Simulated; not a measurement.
# W(100) film, 4 layers, step: surface scattering

Aim: how much of the in-plane current does the surface defect in W(100) film, 4 layers, step reflect?

Method: plane-wave DFT, PBE, PAW files; relaxation of the atoms about the surface defect; PAW set soft_1, in the first sound run; inputs show where later runs differ.

### Step 1. Set-up

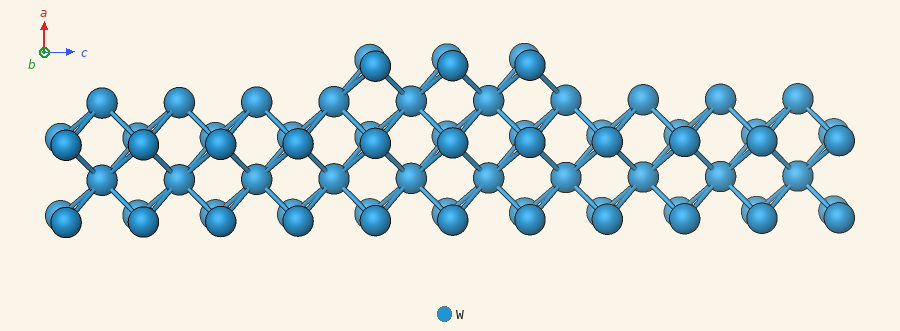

The starting structure, seen in part (tungsten blue). Drawn is a stretch of 32 Å of the 38 Å that the cell measures along c, seen along the normal of the ac plane.

The cell holds 51 atoms: 51 W. Cell: a = 17.330 Å, b = 3.165 Å, c = 37.978 Å, α = 90.0°, β = 90.0°, γ = 90.0°. It derives from W. Vacuum lies along a. The structure's axis is c.

### Step 2. Relaxing about the defect

The neighbours of the defect are let go while the lead's layers stay on their sites, since a lead must repeat to 0.01 Å.

input.yaml reads:

```yaml
crystal:
  lattice:
    - [17.3296, 0.0, 0.0]
    - [0.0, 3.1648, 0.0]
    - [0.0, 0.0, 37.9776]
  atoms:
    - { symbol: W, position: [0.2596713138, 0.0, 0.0] }
    - { symbol: W, position: [0.3509832887, 0.5, 0.0416666667] }
    - { symbol: W, position: [0.4422952636, 0.0, 0.0] }
    - { symbol: W, position: [0.5336072385, 0.5, 0.0416666667] }
    - { symbol: W, position: [0.2596713138, 0.0, 0.0833333333] }
    - { symbol: W, position: [0.3509832887, 0.5, 0.125] }
    - { symbol: W, position: [0.4422952636, 0.0, 0.0833333333] }
    - { symbol: W, position: [0.5336072385, 0.5, 0.125] }
    - { symbol: W, position: [0.2596713138, 0.0, 0.1666666667] }
    - { symbol: W, position: [0.3509832887, 0.5, 0.2083333333] }
    - { symbol: W, position: [0.4422952636, 0.0, 0.1666666667] }
    - { symbol: W, position: [0.5336072385, 0.5, 0.2083333333] }
    - { symbol: W, position: [0.2596713138, 0.0, 0.25] }
    - { symbol: W, position: [0.3509832887, 0.5, 0.2916666667] }
    - { symbol: W, position: [0.4422952636, 0.0, 0.25] }
    - { symbol: W, position: [0.5336072385, 0.5, 0.2916666667] }
    - { symbol: W, position: [0.2596713138, 0.0, 0.3333333333] }
    - { symbol: W, position: [0.3509832887, 0.5, 0.375] }
    - { symbol: W, position: [0.4422952636, 0.0, 0.3333333333] }
    - { symbol: W, position: [0.5336072385, 0.5, 0.375] }
    - { symbol: W, position: [0.2596713138, 0.0, 0.4166666667] }
    - { symbol: W, position: [0.3509832887, 0.5, 0.4583333333] }
    - { symbol: W, position: [0.4422952636, 0.0, 0.4166666667] }
    - { symbol: W, position: [0.5336072385, 0.5, 0.4583333333] }
    - { symbol: W, position: [0.2596713138, 0.0, 0.5] }
    - { symbol: W, position: [0.3509832887, 0.5, 0.5416666667] }
    - { symbol: W, position: [0.4422952636, 0.0, 0.5] }
    - { symbol: W, position: [0.5336072385, 0.5, 0.5416666667] }
    - { symbol: W, position: [0.2596713138, 0.0, 0.5833333333] }
    - { symbol: W, position: [0.3509832887, 0.5, 0.625] }
    - { symbol: W, position: [0.4422952636, 0.0, 0.5833333333] }
    - { symbol: W, position: [0.5336072385, 0.5, 0.625] }
    - { symbol: W, position: [0.2596713138, 0.0, 0.6666666667] }
    - { symbol: W, position: [0.3509832887, 0.5, 0.7083333333] }
    - { symbol: W, position: [0.4422952636, 0.0, 0.6666666667] }
    - { symbol: W, position: [0.5336072385, 0.5, 0.7083333333] }
    - { symbol: W, position: [0.2596713138, 0.0, 0.75] }
    - { symbol: W, position: [0.3509832887, 0.5, 0.7916666667] }
    - { symbol: W, position: [0.4422952636, 0.0, 0.75] }
    - { symbol: W, position: [0.5336072385, 0.5, 0.7916666667] }
    - { symbol: W, position: [0.2596713138, 0.0, 0.8333333333] }
    - { symbol: W, position: [0.3509832887, 0.5, 0.875] }
    - { symbol: W, position: [0.4422952636, 0.0, 0.8333333333] }
    - { symbol: W, position: [0.5336072385, 0.5, 0.875] }
    - { symbol: W, position: [0.2596713138, 0.0, 0.9166666667] }
    - { symbol: W, position: [0.3509832887, 0.5, 0.9583333333] }
    - { symbol: W, position: [0.4422952636, 0.0, 0.9166666667] }
    - { symbol: W, position: [0.5336072385, 0.5, 0.9583333333] }
    - { symbol: W, position: [0.6249192134, 0.0, 0.4166666667] }
    - { symbol: W, position: [0.6249192134, 0.0, 0.5] }
    - { symbol: W, position: [0.6249192134, 0.0, 0.5833333333] }
kpoints:
  mp_grid: { grid: [1, 7, 1] }
hamiltonian:
  xc: pbe
  pseudopotentials: { kind: paw, paw: { folder: soft_1 } }
scf:
  occupations: { method: fermi_dirac, width: 0.1 }
relax:
  f_tol: 0.03
  max_steps: 40
  constraints:
    - { sites: [0, 1, 2, 3, 4, 5, 6, 7, 8, 9, 10, 11, 12, 13, 14, 15, 16, 17, 20, 21, 24, 25, 28, 29, 32, 33, 35, 36, 37, 38, 39, 40, 41, 42, 43, 44, 45, 46, 47] }
```

Run with:

```sh
> dft run input.yaml --threads 8 --pin off --max-ram 15360MiB --backend cpu --events-out ev --progress --plain --runs-dir out
```

Numbers of over 12 decimals in the logs are rounded to 6 here.

Log:

```text
Engine: dft, x86_64-unknown-linux-gnu
Pseudopotentials: kind: paw
Pseudopotential: W, paw, valence charge 14, recommended cutoff 420 eV (normal), soft_1/W.paw
Functional definition: PBE
  parameter kappa = 0.804
  parameter beta = 0.066725
  exchange = pbe_x(kappa = kappa, mu = beta*pi^2/3)
  correlation = pbe_c(beta = beta)
Crystal: 51 atoms, lattice volume = 2082.871 Å³
Basis set: ecut = 420 eV, 40777 PW (Γ), exchange–correlation on 240×48×512 points (8 copies of the dense FFT grid, shifted against one another)
Bands: 429, of which v1, the nominal top of the filled ones, is band 357 counted from 1 (356 counted from 0)
Symmetry: 4 space group operations
Space group: Pmm2 (ITA 25), of the structure as read, at distance tolerance 1.3e-4 Å
k-points: 4 of 7
Non-local potential: W, projectors of the file, l = 0: 3, l = 1: 2, l = 2: 2, l = 3: 1
PAW form: soft (Blöchl's): semilocal exchange-correlation on the pseudo side does not see the compensation charge
PAW one-centre angular grid: W, 590 points (default); XC on 64 Gauss nodes
Initial density: superposition of atomic densities (neutral atoms: chi_scale 0, normalization atom)
Initial wavefunctions: pseudopotential atomic-orbital guess
Functional: x = pbe(κ = 0.804, μ = 0.219515), c = pbe(β = 0.066725)
SCF iter   1: F=—  HF=-529660.285749 eV  |F-HF|=—  |Δ(HF+E_count)|=         —  Δρ=5.13e-2  dr2=3.67e2  ethr=3.10e-3  ⟨swp⟩=10.5  Hψ=8607  notcnv=0
preconditioner: auto → LDOS  [metal: Δε(μ)=0.049 eV  Ē_g=4.750 eV  σ=0.100 eV  W_gap=0.12  n_scr=412 (ndim 8)  ℏωp=14.2 eV  f_vac=0.479  D(μ)=41.91/eV (n_scr^D=192)  β→1.0]
SCF iter   2: F=—  HF=-529653.320125 eV  |F-HF|=—  |Δ(HF+E_count)|=    6.97e0  Δρ=5.39e-2  dr2=8.62e2  ethr=3.10e-3  ⟨swp⟩=10.5  Hψ=6880  notcnv=0  defer=5  recentre
SCF iter   3: F=—  HF=-529622.339626 eV  |F-HF|=—  |Δ(HF+E_count)|=    3.10e1  Δρ=1.57e-2  dr2=4.19e1  ethr=3.10e-3  ⟨swp⟩=8.2  Hψ=6539  notcnv=0
SCF iter   4: F=—  HF=-529618.760910 eV  |F-HF|=—  |Δ(HF+E_count)|=    3.58e0  Δρ=4.01e-3  dr2=1.91e0  ethr=3.10e-3  ⟨swp⟩=5.5  Hψ=2803  notcnv=0  defer=1
SCF iter   5: F=—  HF=-529618.667690 eV  |F-HF|=—  |Δ(HF+E_count)|=   9.32e-2  Δρ=1.31e-3  dr2=4.56e-1  ethr=2.68e-4  ⟨swp⟩=2.5  Hψ=2713  notcnv=0
SCF iter   6: F=—  HF=-529618.652903 eV  |F-HF|=—  |Δ(HF+E_count)|=   1.48e-2  Δρ=4.08e-4  dr2=2.63e-2  ethr=6.38e-5  ⟨swp⟩=1.8  Hψ=1800  notcnv=0
SCF iter   7: F=—  HF=-529618.652769 eV  |F-HF|=—  |Δ(HF+E_count)|=   1.33e-4  Δρ=1.43e-4  dr2=1.50e-3  ethr=3.69e-6  ⟨swp⟩=2.0  Hψ=2381  notcnv=0
SCF iter   8: F=—  HF=-529618.654748 eV  |F-HF|=—  |Δ(HF+E_count)|=   1.98e-3  Δρ=5.02e-5  dr2=1.56e-4  ethr=2.11e-7  ⟨swp⟩=2.5  Hψ=2654  notcnv=0
SCF iter   9: F=-529618.654752 eV  HF=-529618.654758 eV  |F-HF|=6.02e-6  |Δ(HF+E_count)|=   1.00e-5  Δρ=1.72e-5  dr2=1.59e-5  ethr=3.15e-9  ⟨swp⟩=3.5  Hψ=7130  notcnv=0
SCF 1 converged in 9 iterations: F = -529618.654752 eV  dr2 = 1.59e-5
  greatest PAW one-centre occupation: 0.999 electrons in one spin orbital (limit 2), on the W atom at site 27 (counted from 0), in its partial waves of l = 0
relax step   1: F+E_penalty+E_count = -529618.65475154 eV  Δ(F+E_penalty+E_count) = +0.000e0 eV  max|allowed force component| = 2.046e0 eV/Å  Δτ_max = 0.0000 Å  (9 SCF iters, dr2 threshold 2.25e-5 eV, accepted)
Initial density: handed on by an earlier stage of this run
Initial wavefunctions: those handed on with the density
iter 1 solved again at ethr=8.25e-4 eV; its pass at ethr=3.10e-3 eV (dr2=5.89e0 eV) is discarded
SCF iter   1: F=—  HF=-529619.516721 eV  |F-HF|=—  |Δ(HF+E_count)|=         —  Δρ=8.02e-3  dr2=8.18e0  ethr=8.25e-4  ⟨swp⟩=2.5  Hψ=5792  notcnv=0  defer=2
eigensolver tolerance schedule calibrated: the retry pair's looser diagonalisation under-reported the residual by θ = 0.28 (0.49/decade); ethr = c·dr2/N_el runs at the constant in force after the calibration composes with the one it found (an armed cap, an earlier calibration), c = 4.2e-3
preconditioner: auto → LDOS  [metal: Δε(μ)=0.009 eV  Ē_g=4.057 eV  σ=0.100 eV  W_gap=0.02  n_scr=412 (ndim 8)  ℏωp=14.2 eV  f_vac=0.487  D(μ)=67.16/eV (n_scr^D=510)  β→1.0]
SCF iter   2: F=—  HF=-529619.247724 eV  |F-HF|=—  |Δ(HF+E_count)|=   2.69e-1  Δρ=3.32e-3  dr2=1.09e0  ethr=4.83e-5  ⟨swp⟩=4.5  Hψ=5045  notcnv=0
SCF iter   3: F=—  HF=-529619.158396 eV  |F-HF|=—  |Δ(HF+E_count)|=   8.93e-2  Δρ=1.02e-3  dr2=8.71e-2  ethr=6.41e-6  ⟨swp⟩=3.5  Hψ=4278  notcnv=0
SCF iter   4: F=—  HF=-529619.148925 eV  |F-HF|=—  |Δ(HF+E_count)|=   9.47e-3  Δρ=2.42e-4  dr2=5.93e-3  ethr=5.14e-7  ⟨swp⟩=3.0  Hψ=3857  notcnv=0
SCF iter   5: F=—  HF=-529619.149226 eV  |F-HF|=—  |Δ(HF+E_count)|=   3.01e-4  Δρ=8.72e-5  dr2=2.91e-4  ethr=3.50e-8  ⟨swp⟩=3.5  Hψ=3963  notcnv=0
SCF iter   6: F=—  HF=-529619.149349 eV  |F-HF|=—  |Δ(HF+E_count)|=   1.23e-4  Δρ=3.70e-5  dr2=8.05e-5  ethr=1.71e-9  ⟨swp⟩=4.0  Hψ=4420  notcnv=0
SCF iter   7: F=-529619.149362 eV  HF=-529619.149367 eV  |F-HF|=4.68e-6  |Δ(HF+E_count)|=   1.83e-5  Δρ=1.25e-5  dr2=1.20e-5  ethr=4.74e-10  ⟨swp⟩=4.2  Hψ=4934  notcnv=0
SCF 2 converged in 7 iterations: F = -529619.149362 eV  dr2 = 1.20e-5
relax step   2: F+E_penalty+E_count = -529619.14936238 eV  Δ(F+E_penalty+E_count) = -4.946e-1 eV  max|allowed force component| = 1.615e0 eV/Å  Δτ_max = 0.1938 Å  (7 SCF iters, dr2 threshold 1.00e-4 eV, accepted)
SCF iter   1: F=—  HF=-529619.487925 eV  |F-HF|=—  |Δ(HF+E_count)|=         —  Δρ=3.98e-3  dr2=4.00e0  ethr=2.16e-3  ⟨swp⟩=4.0  Hψ=3222  notcnv=0
preconditioner: auto → LDOS  [metal: Δε(μ)=0.013 eV  Ē_g=4.051 eV  σ=0.100 eV  W_gap=0.03  n_scr=412 (ndim 8)  ℏωp=14.2 eV  f_vac=0.487  D(μ)=67.28/eV (n_scr^D=510)  β→1.0]
SCF iter   2: F=—  HF=-529619.408058 eV  |F-HF|=—  |Δ(HF+E_count)|=   7.99e-2  Δρ=1.11e-3  dr2=1.16e-1  ethr=5.61e-4  ⟨swp⟩=2.8  Hψ=2043  notcnv=0
SCF iter   3: F=—  HF=-529619.402908 eV  |F-HF|=—  |Δ(HF+E_count)|=   5.15e-3  Δρ=5.09e-4  dr2=2.06e-2  ethr=1.62e-5  ⟨swp⟩=3.0  Hψ=3228  notcnv=0
SCF iter   4: F=—  HF=-529619.401469 eV  |F-HF|=—  |Δ(HF+E_count)|=   1.44e-3  Δρ=1.07e-4  dr2=9.76e-4  ethr=2.89e-6  ⟨swp⟩=3.0  Hψ=3380  notcnv=0
SCF iter   5: F=—  HF=-529619.401429 eV  |F-HF|=—  |Δ(HF+E_count)|=   4.02e-5  Δρ=3.95e-5  dr2=1.06e-4  ethr=1.37e-7  ⟨swp⟩=3.0  Hψ=3359  notcnv=0
SCF iter   6: F=-529619.401429 eV  HF=-529619.401434 eV  |F-HF|=4.48e-6  |Δ(HF+E_count)|=   4.92e-6  Δρ=1.52e-5  dr2=1.39e-5  ethr=1.40e-8  ⟨swp⟩=2.8  Hψ=6134  notcnv=0
SCF 3 converged in 6 iterations: F = -529619.401429 eV  dr2 = 1.39e-5
[...]
SCF iter   6: F=—  HF=-529619.420146 eV  |F-HF|=—  |Δ(HF+E_count)|=   4.65e-7  Δρ=2.72e-6  dr2=3.09e-7  ethr=2.08e-10  ⟨swp⟩=2.8  Hψ=3166  notcnv=0
SCF iter   7: F=-529619.420147 eV  HF=-529619.420147 eV  |F-HF|=4.19e-9  |Δ(HF+E_count)|=   2.78e-7  Δρ=9.50e-7  dr2=4.03e-8  ethr=1.40e-11  ⟨swp⟩=5.2  Hψ=6215  notcnv=0
SCF 6 converged in 7 iterations: F = -529619.420147 eV  dr2 = 4.03e-8
relax step   6: F+E_penalty+E_count = -529619.42014668 eV  Δ(F+E_penalty+E_count) = -1.369e-3 eV  max|allowed force component| = 7.400e-3 eV/Å  Δτ_max = 0.0127 Å  (7 SCF iters, accepted)
SCF converged after 7 iterations
Free energy (F): -529619.420147 eV
Harris-Foulkes:  -529619.420147 eV  (|F-HF|=4.19e-9)
Internal energy: -529617.216119 eV  (E = F + TS)
E sigma→0 (E₀):  -529618.318133 eV
Entropy (-TS):   -2.204027 eV (-43.216 meV/atom)
Fermi energy:    6.232869 eV
--- Per-component energies (eV) ---
  E_band       = -15560.118445
  E_kinetic    = 21379.730234
  E_local      = -452925.393960  (includes V_loc(G=0)·N_el)
  E_nonlocal   = -1266.800947
  E_hartree    = 218602.508413
  E_xc         = -13559.100961
  E_vxc        = -11673.412667  (∫ρ·V_xc dr)
  E_paw        = -437464.890388  (= ΣΔE_a)
  E_vpaw       = -8279.247684  (= ΣTr[D̂ρ^β])
  E_aug_tail   = 0.007612  (compensation charges beyond the density's cutoff)
  E_ewald      = 135616.723877
  E_smearing   = -2.204027  (= −TS)
  E_closure    = -0.000000  (closes the sum)
  Σ components = -529619.420147   (vs F -529619.420147, Δ=0.00e0)
--- Forces (eV/Å), atoms counted from 1 ---
  atom   1  W      1.45902893     0.00000000    -0.00000000
  atom   2  W     -1.96188662    -0.00000000    -0.00751543
  atom   3  W      1.96700560     0.00000000    -0.00000000
  atom   4  W     -1.46829001    -0.00000000    -0.00764670
  atom   5  W      1.45858880    -0.00000000    -0.00837188
  atom   6  W     -1.96790846    -0.00000000    -0.00506774
  atom   7  W      1.98013218    -0.00000000    -0.00552115
  atom   8  W     -1.49266209     0.00000000     0.04278268
  atom   9  W      1.52921165     0.00000000     0.05717792
  atom  10  W     -2.04237714    -0.00000000    -0.11196726
  atom  11  W      1.99408084     0.00000000     0.01681825
  atom  12  W     -1.48268205    -0.00000000    -0.15390515
  atom  13  W      1.52080616     0.00000000     0.08654444
  atom  14  W     -1.69318900     0.00000000     0.14150329
  atom  15  W      1.89797207    -0.00000000    -0.10887929
  atom  16  W     -1.20424471    -0.00000000    -0.19426880
  atom  17  W      1.72555796     0.00000000     0.04214867
  atom  18  W     -1.24509619    -0.00000000    -0.41712176
  atom  19  W      0.00178862    -0.00000000    -0.00288631
  atom  20  W     -0.00108782     0.00000000     0.00250626
  atom  21  W      1.46219509    -0.00000000    -0.13227782
  atom  22  W     -1.34380749    -0.00000000    -0.16979248
  atom  23  W     -0.00350539    -0.00000000    -0.00287070
  atom  24  W      0.00404609     0.00000000     0.00546679
  atom  25  W      1.23804671     0.00000000    -0.00000000
  atom  26  W     -1.34380749     0.00000000     0.16979248
  atom  27  W     -0.00468129     0.00000000    -0.00000000
  atom  28  W      0.00404609    -0.00000000    -0.00546679
  atom  29  W      1.46219509     0.00000000     0.13227782
  atom  30  W     -1.24509619     0.00000000     0.41712176
  atom  31  W     -0.00350539     0.00000000     0.00287070
  atom  32  W     -0.00108782    -0.00000000    -0.00250626
  atom  33  W      1.72555796    -0.00000000    -0.04214867
  atom  34  W     -1.69318900    -0.00000000    -0.14150329
  atom  35  W      0.00178862     0.00000000     0.00288631
  atom  36  W     -1.20424471     0.00000000     0.19426880
  atom  37  W      1.52080616    -0.00000000    -0.08654444
  atom  38  W     -2.04237714     0.00000000     0.11196726
  atom  39  W      1.89797207     0.00000000     0.10887929
  atom  40  W     -1.48268205     0.00000000     0.15390515
  atom  41  W      1.52921165    -0.00000000    -0.05717792
  atom  42  W     -1.96790846     0.00000000     0.00506774
  atom  43  W      1.99408084    -0.00000000    -0.01681825
  atom  44  W     -1.49266209    -0.00000000    -0.04278268
  atom  45  W      1.45858880     0.00000000     0.00837188
  atom  46  W     -1.96188662     0.00000000     0.00751543
  atom  47  W      1.98013218     0.00000000     0.00552115
  atom  48  W     -1.46829001     0.00000000     0.00764670
  atom  49  W      0.00415956    -0.00000000    -0.00740010
  atom  50  W     -0.00298262    -0.00000000    -0.00000000
  atom  51  W      0.00415956     0.00000000     0.00740010
  max |Σ_I F_I| component: 2.15e-5 eV/Å
--- Relaxed structure (6 steps of the walk, 5 accepted, 0 SCFs on fresh bases) ---
  F+E_penalty+E_count = -529619.42014668 eV   max|allowed force component| = 7.400e-3 eV/Å
  atoms:
    - { symbol: W, position: [0.2596713138, 0.0, 0.0] }
    - { symbol: W, position: [0.3509832887, 0.500000, 0.041667] }
    - { symbol: W, position: [0.4422952636, 0.0, 0.0] }
    - { symbol: W, position: [0.5336072385, 0.500000, 0.041667] }
    - { symbol: W, position: [0.2596713138, 0.0, 0.083333] }
    - { symbol: W, position: [0.3509832887, 0.500000, 0.125000] }
    - { symbol: W, position: [0.4422952636, 0.0, 0.083333] }
    - { symbol: W, position: [0.5336072385, 0.500000, 0.125000] }
    - { symbol: W, position: [0.2596713138, 0.0, 0.166667] }
    - { symbol: W, position: [0.3509832887, 0.500000, 0.2083333333] }
    - { symbol: W, position: [0.4422952636, 0.0, 0.166667] }
    - { symbol: W, position: [0.5336072385, 0.500000, 0.2083333333] }
    - { symbol: W, position: [0.2596713138, 0.0, 0.250000] }
    - { symbol: W, position: [0.3509832887, 0.500000, 0.291667] }
    - { symbol: W, position: [0.4422952636, 0.0, 0.250000] }
    - { symbol: W, position: [0.5336072385, 0.500000, 0.291667] }
    - { symbol: W, position: [0.2596713138, 0.0, 0.333333] }
    - { symbol: W, position: [0.3509832887, 0.500000, 0.375] }
    - { symbol: W, position: [0.449526, -6.810622907388708e-19, 0.332311] }
    - { symbol: W, position: [0.538134, 0.500000, 0.375792] }
    - { symbol: W, position: [0.2596713138, 0.0, 0.4166666667] }
    - { symbol: W, position: [0.3509832887, 0.500000, 0.4583333333] }
    - { symbol: W, position: [0.442732, -3.750927859230804e-19, 0.416104] }
    - { symbol: W, position: [0.535535, 0.500000, 0.458457] }
    - { symbol: W, position: [0.2596713138, 0.0, 0.500000] }
    - { symbol: W, position: [0.3509832887, 0.500000, 0.5416666667] }
    - { symbol: W, position: [0.439962, 0, 0.500000] }
    - { symbol: W, position: [0.535535, 0.500000, 0.541543] }
    - { symbol: W, position: [0.2596713138, 0.0, 0.5833333333] }
    - { symbol: W, position: [0.3509832887, 0.500000, 0.625000] }
    - { symbol: W, position: [0.442732, 3.750927859230867e-19, 0.583896] }
    - { symbol: W, position: [0.538134, 0.500000, 0.624208] }
    - { symbol: W, position: [0.2596713138, 0.0, 0.6666666667] }
    - { symbol: W, position: [0.3509832887, 0.500000, 0.7083333333] }
    - { symbol: W, position: [0.449526, 6.810622907388626e-19, 0.667689] }
    - { symbol: W, position: [0.5336072385, 0.500000, 0.7083333333] }
    - { symbol: W, position: [0.2596713138, 0.0, 0.75] }
    - { symbol: W, position: [0.3509832887, 0.500000, 0.791667] }
    - { symbol: W, position: [0.4422952636, 0.0, 0.75] }
    - { symbol: W, position: [0.5336072385, 0.500000, 0.791667] }
    - { symbol: W, position: [0.2596713138, 0.0, 0.833333] }
    - { symbol: W, position: [0.3509832887, 0.500000, 0.875] }
    - { symbol: W, position: [0.4422952636, 0.0, 0.833333] }
    - { symbol: W, position: [0.5336072385, 0.500000, 0.875] }
    - { symbol: W, position: [0.2596713138, 0.0, 0.916667] }
    - { symbol: W, position: [0.3509832887, 0.500000, 0.9583333333] }
    - { symbol: W, position: [0.4422952636, 0.0, 0.916667] }
    - { symbol: W, position: [0.5336072385, 0.500000, 0.9583333333] }
    - { symbol: W, position: [0.616718, 0, 0.416735] }
    - { symbol: W, position: [0.617177, 0, 0.500000] }
    - { symbol: W, position: [0.616718, 0, 0.583265] }
```

Wall time 7 min (8 threads of Intel Xeon at 2.70GHz, shared host); peak memory 11 GiB.

(Continued in part 2 of 2.)

[Logs are printed without paths, hosts, clocks, repeated set-up lines and the standing remarks that a program may print on its own settings, such as how far it seeks lower states.]

[Hosts, paths, dates, database ids (printed as entryN), source tags and the programs' standing remarks are cut or masked in the printed files.]
